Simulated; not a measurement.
A series of calculations on BSiH₆

**1. Relaxation**

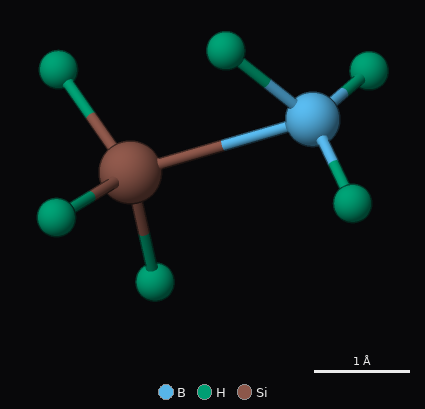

This is the input geometry for a relaxation of BSiH6 (multiplicity 2). Style: ball-and-stick. Shown from a free direction.

The run was meant to prepare an end point of a later path (reaction) calculation, from a guessed geometry; whether the relaxed structure still is that end point isn't judged here.

These are results of UKS LDA/def2-SVP, not measurements.

Input
```yaml
crystal:
  periodic: [false, false, false]
  atoms:
    - { symbol: B, position_ang: [0.175844, 0.146209, 0.651964] }
    - { symbol: H, position_ang: [0.406245, 1.313787, 0.491494] }
    - { symbol: H, position_ang: [0.806846, -0.771913, 0.166201] }
    - { symbol: H, position_ang: [-1.016225, -0.144379, 0.988701] }
    - { symbol: Si, position_ang: [-0.094596, -0.103202, 2.688181] }
    - { symbol: H, position_ang: [-0.58935, -1.468614, 3.056301] }
    - { symbol: H, position_ang: [1.318938, 0.088699, 3.220113] }
    - { symbol: H, position_ang: [-1.007702, 0.939414, 3.249246] }
magnetization:
  spin_polarized: true
  initial_magnetization: 1
basis:
  gaussian: { orbitals: def2-SVP }
hamiltonian:
  xc: lda
relax:
  f_tol: 0.03
  max_steps: 50
```

Launched with:
```bash
dft run input.yaml --threads 1 --pin off --max-ram 2048MiB --backend cpu --events-out ev --progress --plain --runs-dir out
```

Q: What does the optimiser find from here?

A: H2 moves most after the best rigid fit: 0.026 Å. Largest moves by element: H 0.026 Å, B 0.004 Å, Si 0.003 Å. Some distances before and after: B1–H2 1.201 → 1.217 Å, Si5–H6 1.498 → 1.503 Å. The energy falls by 0.43 kJ/mol in 2 geometry steps. The largest force component goes from 0.36 to 0.0051 eV/Å. The run took 4.7 s on 1 thread of Arm Neoverse V1, with other jobs on the host, peak memory 0.11 GiB.

Final geometry:

```xyz
8

B     0.1789    0.1436    0.6526
H     0.4128    1.3237    0.4686
H     0.8031   -0.7733    0.1562
H    -1.0119   -0.1454    0.9951
Si   -0.0943   -0.1049    2.6906
H    -0.5916   -1.4752    3.0570
H     1.3137    0.0917    3.2301
H    -1.0108    0.9397    3.2618
```

**2. Relaxation**

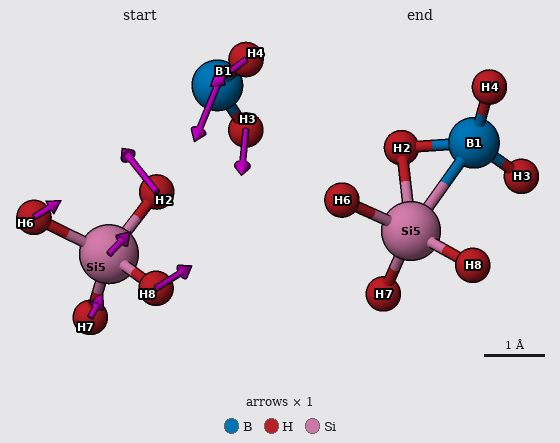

The structure of BSiH6 (multiplicity 2) before (left) and after (right) a relaxation, at one scale. The purple arrows give the displacements, at their true length.

A ball-and-stick model, seen from a free direction.

The run was meant to prepare an end point of a later path (reaction) calculation, from a guessed geometry; whether the relaxed structure still is that end point isn't judged here.

Computed with UKS LDA/def2-SVP.

Input file:
```yaml
crystal:
  periodic: [false, false, false]
  atoms:
    - { symbol: B, position_ang: [0.003679, -0.34358, -0.549767] }
    - { symbol: H, position_ang: [-0.012298, -0.009527, 1.804782] }
    - { symbol: H, position_ang: [1.103007, 0.164082, -0.657519] }
    - { symbol: H, position_ang: [-1.097103, 0.160498, -0.662347] }
    - { symbol: Si, position_ang: [-0.001736, 0.003391, 3.283943] }
    - { symbol: H, position_ang: [-0.768769, -1.188045, 3.779336] }
    - { symbol: H, position_ang: [1.422773, -0.059354, 3.754611] }
    - { symbol: H, position_ang: [-0.649553, 1.272534, 3.75916] }
magnetization:
  spin_polarized: true
  initial_magnetization: 1
basis:
  gaussian: { orbitals: def2-SVP }
hamiltonian:
  xc: lda
relax:
  f_tol: 0.03
  max_steps: 50
```

Launched with:
```bash
dft run input.yaml --threads 1 --pin off --max-ram 2048MiB --backend cpu --events-out ev --progress --plain --runs-dir out
```

### What changed between the two?

H2 moves most after the best rigid fit: 1.30 Å. Largest moves by element: H 1.30 Å, B 1.22 Å, Si 0.59 Å. Some distances before and after: B1–Si5 3.849 → 2.071 Å, B1–H2 2.378 → 1.272 Å, H2–Si5 1.479 → 1.929 Å, Si5–H8 1.502 → 1.520 Å. New bonds form, among them: B1–H2 (2.38 → 1.27 Å), B1–Si5 (3.85 → 2.07 Å). Bond angles that change, for instance: H3–B1–H4 129.6° → 124.8°. After 16 geometry steps the energy has fallen by 2.046 eV. The largest force component goes from 0.9 to 0.0082 eV/Å. Cost: 22 s on 1 thread of Arm Neoverse V1, with other jobs on the host, peak memory 0.12 GiB.

Limits of the set-up: the start holds two separate molecules, 2.4 Å apart at their closest, whose relative position is a soft coordinate and is computed without a dispersion correction.

**3. Path**

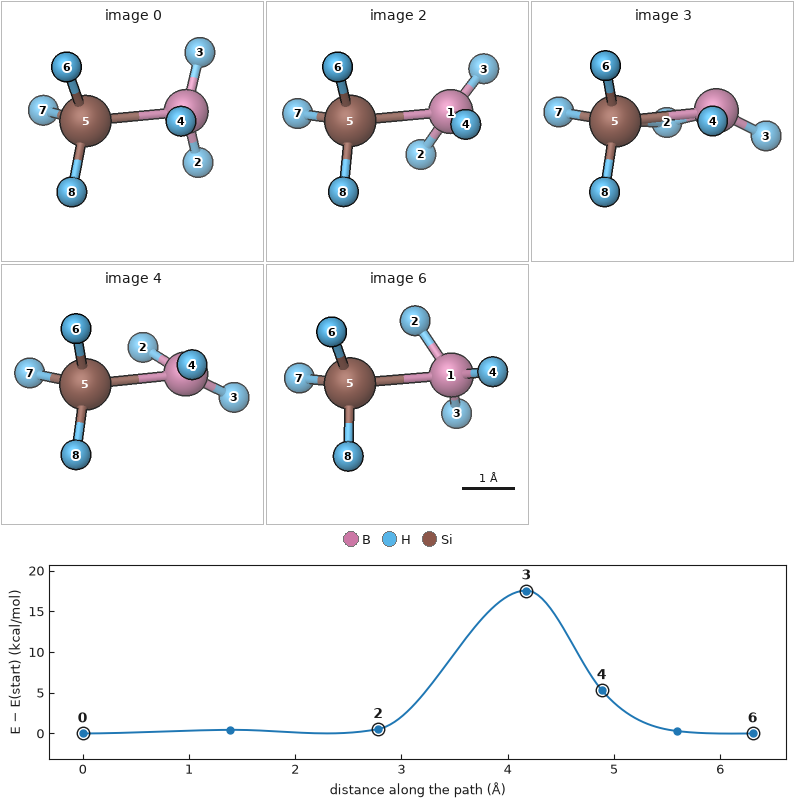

A nudged-elastic-band calculation for BSiH6 (multiplicity 2). Images are numbered from 0 (start) to 6 (end). The picture is a ball-and-stick view, seen from a free direction.

Level of theory: UKS LDA/def2-SVP. Set-up: 5 movable images; climbing image; force threshold 0.05 eV/Å; iteration limit 60; starting path through a guess of the saddle point.

Describe the mechanism and the energy profile.

The barrier is about 17.6 kcal/mol in both directions, with image 3 at the top; the ends have the same energy. No bond forms or breaks between the ends. Among the angles between lasting bonds that change up to the highest image: H2–B1–Si5 106.9° → 57.1°, H3–B1–Si5 112.3° → 148.6°. The band converged in 27 iterations, with a climbing image at the top.

The run took 2.6 min on 1 thread of Arm Neoverse V1, with other jobs on the host, peak memory 0.12 GiB.
